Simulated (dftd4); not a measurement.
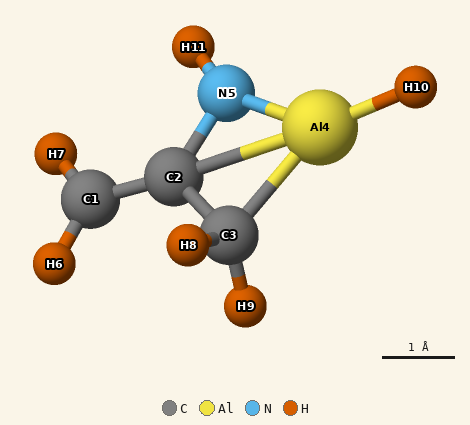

**Figure 1.** The input geometry (ball-and-stick view, seen at a tilt; atoms are numbered from 1 in the order of the input). Sticks mark near contacts.

**Dispersion calculation, with input and output: C3H6AlN (charge −1)**

The run: dispersion calculation of C3H6AlN, charge −1, multiplicity 2. Method and program: D4 (mpw1pw) (dftd4 4.2.0).

A bond length was changed on purpose from its optimised value. The geometry is that of the parent species in another charge or spin state.

### Input (coord)
```
$coord
      0.941064712802       2.737211599737       1.547364442627  c
      0.360994381587       0.593487386700       0.389189095367  c
     -2.194161003303      -0.088288004543      -0.749125230324  c
     -0.340793209315      -3.253749338642      -1.600919280999  al
      2.047839509473      -1.450138033515       0.010771438910  n
     -0.431159912595       4.217490764940       1.773489070700  h
      2.798911157706       3.079800048870       2.305862714530  h
     -3.679958168790      -0.074001675040       0.684609980429  h
     -2.755069511614       1.264396852726      -2.203628531187  h
     -0.554237775091      -5.849458246167      -2.867205859850  h
      3.912851795841      -1.160206802845       0.751810531147  h
$end
```

Run on 1 thread of Intel Xeon @ 2.90GHz (Ice Lake), 192 GiB of memory available, shared host.

Launched with:
```bash
dftd4 coord --func mpw1pw --charge -1 --qmodel eeqbc --grad --property --json
```

### What the program printed
```
dftd4 version 4.2.0

Rational (Becke-Johnson) damping: mpw1pw-D4-ATM
---------------------
  s6         1.0000
  s8         1.8084
  s9         1.0000
  a1         0.4296
  a2         4.6889
 alp        16.0000
--------------------

Atomic data, radii in Ångström:
------------------------------------------------------
   Z          R(cov)      r4/r2   hardness         EN
------------------------------------------------------
   6 c        1.0000     1.6431     0.4220     2.5500
  13 al       1.5067     2.9910     0.2635     1.6100
   7 n        0.9467     1.4350     0.5044     3.0400
   1 h        0.4267     1.0622     0.4726     2.2000
------------------------------------------------------

Atomic reference systems (in atomic units):
----------------------------------------------------------------------------
   Z        #      CN     q+Z       C6(AA)   #      CN     q+Z       C6(AA)
----------------------------------------------------------------------------
   6 c      1  0.0000  6.0000      49.3833   2  0.9189  5.8299      52.1253
            3  1.9079  5.9021      34.0433   4  2.8312  5.9008      30.6507
            5  3.7487  5.9055      22.2034   6  2.9183  5.9580      29.6451
            7  0.8556  6.1488      25.6194
  13 al     1  0.0000 13.0000     552.5530   2  0.8657 13.2013     389.7182
            3  1.7326 13.3138     199.2215   4  2.6154 13.3735     102.1612
   7 n      1  0.0000  7.0000      25.3714   2  0.8583  6.7217      31.1442
            3  1.8399  6.8640      24.6895   4  2.5804  6.7464      25.1818
            5  0.9809  7.0000      18.1534
   1 h      1  0.0000  1.0000       7.6362   2  0.8942  1.0000       3.0374
----------------------------------------------------------------------------

Atomic properties (in atomic units):
----------------------------------------------------------------------------
     #    Z              CN          q      C6(AA)        C8(AA)   alpha(0)
----------------------------------------------------------------------------
     1    6 c        2.8384    -0.1711     32.8527      950.1579     9.3873
     2    6 c        3.5291    -0.0094     22.0399      637.4318     6.9023
     3    6 c        3.6690    -0.2208     25.2032      728.9207     7.1974
     4   13 al       3.1683     0.1001    109.0930    10455.5756    21.0599
     5    7 n        2.5564    -0.2856     26.0158      573.9296     7.5268
     6    1 h        0.9261    -0.0105      3.2459       39.2373     2.8173
     7    1 h        0.9259    -0.0154      3.3400       40.3754     2.8579
     8    1 h        0.9242    -0.0178      3.3852       40.9213     2.8773
     9    1 h        0.9243    -0.0174      3.3789       40.8453     2.8746
    10    1 h        0.8841    -0.3850     44.7483      540.9325    10.4708
    11    1 h        0.8536     0.0330      2.5636       30.9898     2.5088
----------------------------------------------------------------------------

Molecular properties (in atomic units):
----------------------------------------
 molecular C6                2130.8030
 molecular C8               67737.9945
----------------------------------------

Dispersion energy:      -1.2391442830726E-02 Eh

Gradient norm:           2.6799023572999E-03 Eh/a0
--------------------------------------------------
     #    Z           dE/dx      dE/dy      dE/dz
--------------------------------------------------
     1    6 c     1.789E-04  5.936E-04  3.270E-04
     2    6 c    -7.025E-05 -2.132E-04 -1.208E-04
     3    6 c    -9.154E-04  3.535E-04 -1.286E-04
     4   13 al   -5.250E-04 -1.565E-03 -8.930E-04
     5    7 n     1.078E-03  1.431E-05  3.614E-04
     6    1 h     5.760E-05  1.358E-04  8.014E-05
     7    1 h     3.261E-05  1.323E-04  7.058E-05
     8    1 h     4.410E-05  1.463E-06 -2.047E-04
     9    1 h    -6.301E-05 -1.507E-04  1.260E-04
    10    1 h     6.168E-05  7.363E-04  3.597E-04
    11    1 h     1.207E-04 -3.809E-05  2.223E-05
--------------------------------------------------

Virial:
--------------------------------------------------
      component           x          y          z
--------------------------------------------------
          x       5.054E-03  4.334E-04  2.048E-03
          y       4.334E-04  3.067E-03  1.816E-03
          z       2.048E-03  1.816E-03  8.613E-04
--------------------------------------------------

[Info] Dispersion energy written to .EDISP
[Info] Dispersion results written to 'dftd4.txt'
[Info] JSON dump of results written to 'dftd4.json'
```

### Summary

| quantity | value |
| --- | --- |
| outcome | converged |
| dispersion energy | −0.012391 hartree |
| largest force | 0.097 eV/Å |
| peak memory | 0.069 GiB |

Settings chosen away from the usual ones: grad; pair; prop; qmodel.

The dftd4 run behind this (11 atoms in its input) took 0.04 s on one thread of Intel Xeon Platinum 8375C (Ice Lake). The machine was shared, so the time is rough.
